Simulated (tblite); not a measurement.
Geometry relaxation of C5H10F2OSi

C5H10F2OSi, computed with GFN2-xTB geometry optimisation, gas phase (tblite 0.8.0).

It belongs to a series of runs on one base structure; here: H on C replaced by COCH3.

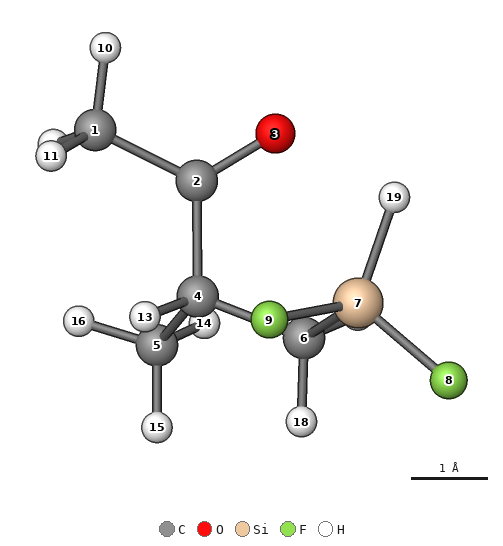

*The structure as given in the input (ball-and-stick view, seen at a tilt; atoms are numbered from 1 in the order of the input).*

Bond lengths as drawn: C–C 1.50 to 1.54 Å, C–H 1.09 to 1.11 Å, C–O 1.22 Å, C–Si 1.88 Å, F–Si 1.60 to 1.61 Å and H–Si 1.47 Å.

## Input
```
{"job": {"kind": "relax", "xc": "GFN2-xTB", "basis": "xTB"}, "charge": 0, "multiplicity": 1}
C     -2.351800     0.689900     0.303500
C     -1.129100     0.173000    -0.391300
O     -1.065000     0.067000    -1.604400
C      0.047600    -0.241800     0.499600
C     -0.301700    -1.560800     1.221800
C      1.352600    -0.414500    -0.294400
Si     2.083900     1.154900    -1.028400
F      3.627400     0.873100    -1.376500
F      2.021000     2.276100     0.118200
H     -3.027200     1.147700    -0.432300
H     -2.085300     1.456100     1.031800
H     -2.892600    -0.128800     0.799200
H      0.180100     0.537300     1.272900
H     -0.505400    -2.356000     0.488600
H      0.518200    -1.879400     1.860700
H     -1.191200    -1.444600     1.857100
H      1.220100    -1.140000    -1.096000
H      2.121300    -0.837800     0.374200
H      1.367300     1.637700    -2.223400
```

The first line tells a small driver script what to run in tblite; the rest is the geometry in Å.

Machine: 1 CPU thread, shared host.

Launch command:
```bash
OMP_NUM_THREADS=1 python <driver script> task.json out
```

## The program's output
```
step      E/eV     max force
  0    -848.61496    1.202
  1    -848.65017    1.347
  2    -848.67273    0.423
  3    -848.68518    0.317
  4    -848.70577    0.329
  5    -848.71310    0.253
  6    -848.72184    0.180
  7    -848.72546    0.182
  8    -848.72814    0.102
  9    -848.72973    0.086
 10    -848.73144    0.109
 11    -848.73278    0.104
 12    -848.73373    0.079
 13    -848.73446    0.075
 14    -848.73535    0.094
 15    -848.73650    0.097
 16    -848.73759    0.090
 17    -848.73833    0.056
 18    -848.73895    0.074
 19    -848.73980    0.105
 20    -848.74110    0.123
 21    -848.74277    0.113
 22    -848.74445    0.084
 23    -848.74585    0.074
 24    -848.74707    0.095
 25    -848.74837    0.095
 26    -848.74978    0.081
 27    -848.75132    0.098
 28    -848.75320    0.104
 29    -848.75547    0.129
 30    -848.75793    0.147
 31    -848.76023    0.140
 32    -848.76214    0.107
 33    -848.76366    0.078
 34    -848.76496    0.101
 35    -848.76539    0.441
 36    -848.76740    0.139
 37    -848.76890    0.128
 38    -848.77178    0.128
 39    -848.77344    0.132
 40    -848.77733    0.163
 41    -848.78386    0.364
 42    -848.79354    0.500
 43    -848.80711    0.296
 44    -848.80931    1.354
 45    -848.82761    0.371
 46    -848.83926    0.174
 47    -848.84759    0.321
 48    -848.85586    0.350
 49    -848.86276    0.147
 50    -848.86581    0.143
 51    -848.86916    0.172
 52    -848.87257    0.176
 53    -848.87603    0.133
 54    -848.87918    0.122
 55    -848.88184    0.140
 56    -848.88385    0.097
 57    -848.88535    0.093
 58    -848.88657    0.086
 59    -848.88762    0.128
 60    -848.88845    0.110
 61    -848.88905    0.065
 62    -848.88948    0.047
 63    -848.88988    0.069
 64    -848.89036    0.088
 65    -848.89091    0.088
 66    -848.89143    0.060
 67    -848.89179    0.041
 68    -848.89202    0.038
 69    -848.89220    0.039
 70    -848.89244    0.042
 71    -848.89277    0.048
 72    -848.89320    0.057
 73    -848.89374    0.065
 74    -848.89438    0.064
 75    -848.89507    0.063
 76    -848.89573    0.077
 77    -848.89637    0.081
 78    -848.89702    0.063
 79    -848.89766    0.062
 80    -848.89826    0.057
 81    -848.89881    0.062
 82    -848.89938    0.064
 83    -848.89994    0.067
 84    -848.90051    0.073
 85    -848.90104    0.065
 86    -848.90170    0.047
 87    -848.90215    0.057
 88    -848.90333    0.066
 89    -848.90417    0.065
 90    -848.90478    0.071
 91    -848.90503    0.044
 92    -848.90536    0.041
 93    -848.90566    0.044
 94    -848.90588    0.039
 95    -848.90602    0.029
 96    -848.90616    0.024
 97    -848.90630    0.036
 98    -848.90644    0.043
 99    -848.90658    0.041
100    -848.90672    0.033
101    -848.90686    0.026
102    -848.90698    0.029
103    -848.90710    0.032
104    -848.90725    0.036
105    -848.90748    0.025
106    -848.90762    0.024
107    -848.90770    0.026
108    -848.90780    0.026
109    -848.90795    0.029
110    -848.90811    0.022
111    -848.90822    0.025
112    -848.90828    0.019
113    -848.90832    0.016
114    -848.90839    0.021
115    -848.90848    0.019
116    -848.90854    0.016
117    -848.90857    0.015
118    -848.90859    0.014
119    -848.90862    0.013
120    -848.90866    0.012
121    -848.90870    0.012
122    -848.90873    0.009
```

## Trajectory as extended XYZ (Å, eV, eV/Å), 6 of the 123 frames kept, from step=0 to step=122
```
19
Properties=species:S:1:pos:R:3:forces:R:3 step=0 energy=-848.61496
C    -2.3518    0.6899    0.3035   -0.4390   0.2010  -0.0660
C    -1.1291    0.1730   -0.3913    0.5840  -0.3830  -0.9780
O    -1.0650    0.0670   -1.6044   -0.0600   0.1590   0.9880
C     0.0476   -0.2418    0.4996   -0.0790  -0.0240   0.2660
C    -0.3017   -1.5608    1.2218   -0.4560  -0.0590  -0.1490
C     1.3526   -0.4145   -0.2944    0.2860  -0.1030   0.3130
Si    2.0839    1.1549   -1.0284   -0.7620   0.0550  -0.7680
F     3.6274    0.8731   -1.3765   -0.1990   0.2290   0.1580
F     2.0210    2.2761    0.1182    0.2360   0.0410  -0.1020
H    -3.0272    1.1477   -0.4323    0.1850  -0.2290   0.1560
H    -2.0853    1.4561    1.0318   -0.0040  -0.2150   0.0670
H    -2.8926   -0.1288    0.7992    0.2650   0.2950  -0.0960
H     0.1801    0.5373    1.2729    0.0090  -0.1970  -0.2720
H    -0.5054   -2.3560    0.4886    0.1040   0.3000   0.2470
H     0.5182   -1.8794    1.8607    0.0350   0.0480  -0.0730
H    -1.1912   -1.4446    1.8571    0.2770  -0.0040  -0.2300
H     1.2201   -1.1400   -1.0960   -0.1990  -0.0790   0.0660
H     2.1213   -0.8378    0.3742   -0.2930  -0.0200  -0.0380
H     1.3673    1.6377   -2.2234    0.5090  -0.0150   0.5130
19
Properties=species:S:1:pos:R:3:forces:R:3 step=24 energy=-848.74707
C    -2.3047    0.6705    0.2856   -0.0150   0.0030   0.0250
C    -1.0435    0.2061   -0.3916   -0.0370   0.0420   0.0020
O    -0.9065    0.2230   -1.5901   -0.0170   0.0620  -0.0370
C     0.0672   -0.2634    0.5303   -0.0360  -0.0420   0.0320
C    -0.3479   -1.5586    1.2370    0.0170  -0.0470   0.0320
C     1.3542   -0.4594   -0.2732   -0.0300   0.0010  -0.0180
Si    1.9595    1.1316   -1.0956    0.0280   0.0160  -0.0240
F     3.5282    0.9319   -1.3776    0.0080   0.0510   0.0180
F     1.9489    2.2575    0.0560    0.0160  -0.0080  -0.0490
H    -2.9879    1.1018   -0.4403    0.0120  -0.0090  -0.0410
H    -2.0632    1.4104    1.0439    0.0080   0.0270   0.0180
H    -2.7954   -0.1640    0.7788   -0.0220  -0.0440  -0.0080
H     0.2142    0.5103    1.2900    0.0510   0.0150   0.0130
H    -0.5628   -2.3405    0.5115   -0.0150   0.0260  -0.0300
H     0.4591   -1.9069    1.8776    0.0210   0.0170  -0.0030
H    -1.2268   -1.4064    1.8585    0.0120   0.0000  -0.0060
H     1.1700   -1.2211   -1.0308    0.0110  -0.0490  -0.0040
H     2.1350   -0.8472    0.3858   -0.0050   0.0130   0.0190
H     1.3925    1.7334   -2.2750   -0.0080  -0.0730   0.0600
19
Properties=species:S:1:pos:R:3:forces:R:3 step=49 energy=-848.86276
C    -2.3204    0.6053    0.2998    0.0470  -0.0210  -0.0200
C    -0.9218    0.4774   -0.2383    0.0420   0.0540   0.0490
O    -0.5992    1.0199   -1.2727    0.0060  -0.0590   0.0210
C     0.1112   -0.2600    0.5859   -0.0330  -0.0420   0.0630
C    -0.3901   -1.5543    1.2274    0.0170  -0.0170   0.0130
C     1.3674   -0.5147   -0.2554   -0.0720  -0.0350   0.0620
Si    1.8573    1.0279   -1.2475    0.0230   0.0210   0.0740
F     3.4774    1.0582   -1.2632   -0.0260  -0.0510   0.0980
F     1.5859    2.2399   -0.2270    0.0440   0.1210  -0.0700
H    -2.9630    1.0301   -0.4689    0.0150   0.0080   0.0510
H    -2.3060    1.2787    1.1594    0.0270  -0.0820  -0.0790
H    -2.7165   -0.3530    0.6237    0.0200   0.0110  -0.0230
H     0.3667    0.4430    1.3908    0.0270   0.0130  -0.0340
H    -0.7372   -2.2454    0.4591   -0.0570   0.0450   0.0910
H     0.4347   -2.0303    1.7562   -0.0370   0.0070  -0.0210
H    -1.1830   -1.3729    1.9514    0.0190  -0.0250  -0.1000
H     1.1853   -1.3735   -0.9008   -0.0170   0.0370  -0.0840
H     2.1758   -0.8046    0.4180    0.0410   0.0460  -0.0490
H     1.5658    1.3373   -2.6170   -0.0880  -0.0300  -0.0430
19
Properties=species:S:1:pos:R:3:forces:R:3 step=73 energy=-848.89374
C    -2.3067    0.5737    0.3003   -0.0320   0.0100  -0.0020
C    -0.8996    0.4935   -0.2114   -0.0090   0.0450  -0.0130
O    -0.5721    1.0467   -1.2386   -0.0010  -0.0270   0.0380
C     0.1227   -0.2511    0.6162    0.0000   0.0130  -0.0200
C    -0.4090   -1.5438    1.2380    0.0220   0.0130  -0.0140
C     1.3622   -0.4949   -0.2464   -0.0010  -0.0050  -0.0090
Si    1.8594    1.0463   -1.2417    0.0130   0.0010  -0.0010
F     3.4794    1.0491   -1.1822   -0.0470  -0.0030   0.0150
F     1.5903    2.3666   -0.3675    0.0130  -0.0280  -0.0040
H    -2.9394    1.0612   -0.4359   -0.0020   0.0380  -0.0280
H    -2.3176    1.1622    1.2171    0.0150  -0.0630   0.0040
H    -2.7001   -0.4149    0.5177    0.0000   0.0000   0.0150
H     0.3954    0.4412    1.4247   -0.0150  -0.0080  -0.0140
H    -0.8062   -2.2022    0.4671    0.0050   0.0120   0.0110
H     0.4072   -2.0637    1.7352   -0.0220   0.0050   0.0100
H    -1.1860   -1.3514    1.9746    0.0420   0.0060  -0.0160
H     1.1493   -1.3133   -0.9355    0.0000  -0.0220   0.0140
H     2.1837   -0.8240    0.3894    0.0180   0.0190  -0.0120
H     1.5774    1.2280   -2.6401    0.0000  -0.0070   0.0270
19
Properties=species:S:1:pos:R:3:forces:R:3 step=98 energy=-848.90644
C    -2.3105    0.5487    0.2919    0.0250   0.0030  -0.0080
C    -0.9024    0.4984   -0.2228    0.0200   0.0170  -0.0110
O    -0.5811    1.0414   -1.2570   -0.0220  -0.0060   0.0370
C     0.1254   -0.2297    0.6106    0.0080   0.0050   0.0020
C    -0.4083   -1.5032    1.2647   -0.0020  -0.0050  -0.0060
C     1.3647   -0.4946   -0.2445    0.0010   0.0040   0.0010
Si    1.8620    1.0321   -1.2586    0.0020  -0.0050   0.0000
F     3.4803    1.0273   -1.1863   -0.0150   0.0100  -0.0080
F     1.5931    2.3560   -0.3911    0.0110  -0.0040  -0.0010
H    -2.8958    1.2480   -0.2988   -0.0080   0.0030  -0.0090
H    -2.3194    0.8475    1.3369    0.0030   0.0030   0.0020
H    -2.7564   -0.4409    0.2193   -0.0140  -0.0100  -0.0100
H     0.4004    0.4830    1.3997    0.0000   0.0020   0.0080
H    -0.8387   -2.1631    0.5146    0.0030  -0.0210  -0.0040
H     0.4098   -2.0323    1.7479   -0.0070   0.0090   0.0180
H    -1.1620   -1.2863    2.0173   -0.0020  -0.0010  -0.0080
H     1.1604   -1.3352   -0.9092   -0.0050   0.0080   0.0110
H     2.1887   -0.7957    0.4027    0.0030  -0.0080  -0.0130
H     1.5802    1.2077   -2.6564   -0.0010  -0.0040   0.0010
19
Properties=species:S:1:pos:R:3:forces:R:3 step=122 energy=-848.90873
C    -2.3117    0.5467    0.2870   -0.0010  -0.0070  -0.0020
C    -0.8962    0.5107   -0.2063   -0.0020  -0.0060  -0.0020
O    -0.5690    1.0741   -1.2275   -0.0010   0.0070  -0.0010
C     0.1293   -0.2280    0.6205    0.0000  -0.0030  -0.0030
C    -0.4049   -1.5021    1.2724    0.0020  -0.0030  -0.0010
C     1.3618   -0.4950   -0.2441    0.0020   0.0060  -0.0020
Si    1.8527    1.0301   -1.2645    0.0000   0.0040  -0.0060
F     3.4719    1.0129   -1.2255    0.0050  -0.0030  -0.0020
F     1.6194    2.3561   -0.3901    0.0030  -0.0010   0.0010
H    -2.8831    1.2708   -0.2882   -0.0010   0.0000   0.0030
H    -2.3419    0.8029    1.3427    0.0030   0.0010   0.0020
H    -2.7607   -0.4371    0.1623    0.0030  -0.0020   0.0020
H     0.4103    0.4808    1.4116   -0.0030  -0.0030  -0.0020
H    -0.7780   -2.1893    0.5158   -0.0080   0.0010  -0.0030
H     0.4002   -1.9990    1.8086    0.0030   0.0020   0.0080
H    -1.2014   -1.2916    1.9811   -0.0010   0.0010  -0.0010
H     1.1476   -1.3335   -0.9082   -0.0030   0.0040   0.0030
H     2.1916   -0.8024    0.3923   -0.0020   0.0030   0.0030
H     1.5522    1.2021   -2.6591    0.0030  -0.0010   0.0020
```

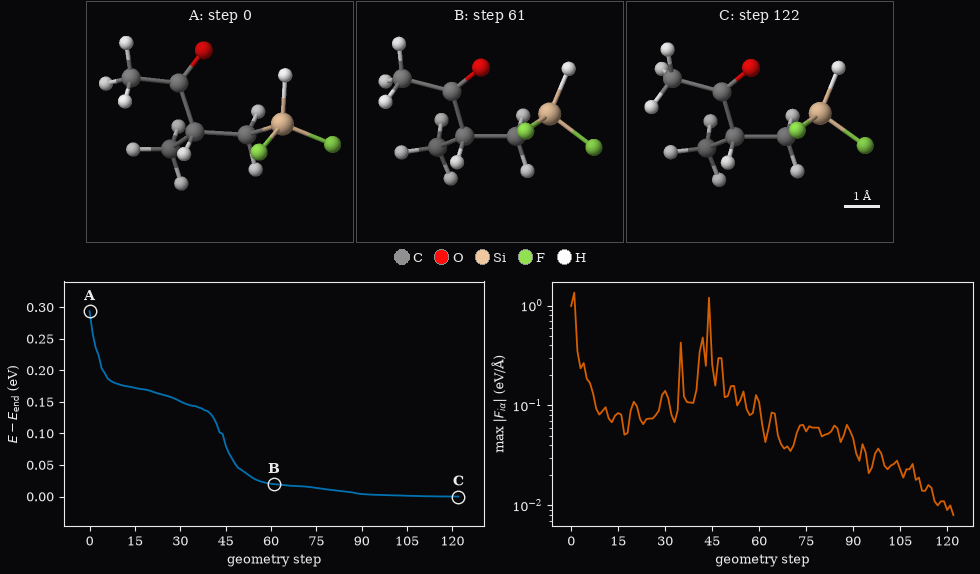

*Frames of the relaxation (ball-and-stick view, seen at a tilt) above the curves, on which the letters mark them (steps are counted from 0).*

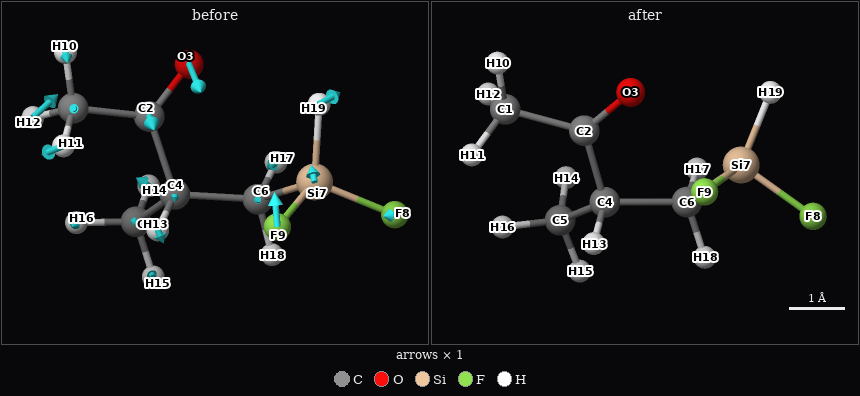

*Before (left) and after (right) the relaxation, at one scale (ball-and-stick view, seen at a tilt). The teal arrows give the displacements, at true length.*

The atom that moves furthest after the best rigid fit is O3 (1.19 Å). By element the largest moves are O 1.19 Å, H 0.77 Å, F 0.64 Å, C 0.45 Å, Si 0.35 Å. Distances before and after: Si7–H19 1.475 → 1.437 Å, C2–C4 1.533 → 1.510 Å, C6–Si7 1.881 → 1.900 Å, C4–C5 1.544 → 1.528 Å. Among the angles that change: C6–Si7–H19 113.6° → 124.3°, F8–Si7–F9 108.4° → 98.1°, F8–Si7–H19 110.4° → 103.5°. After 122 geometry steps the energy has fallen by 0.294 eV. Largest force component: 0.99 eV/Å at the start, 0.008 eV/Å at the end. (Atoms are counted from 1 in the order of the input.)

## Summary

| quantity | value |
| --- | --- |
| outcome | converged |
| total energy | −848.9087 eV |
| wall time | 0.96 s |
| peak memory | 0.18 GiB |

Hardware: one thread of Arm Neoverse V1. The machine was shared with other jobs.
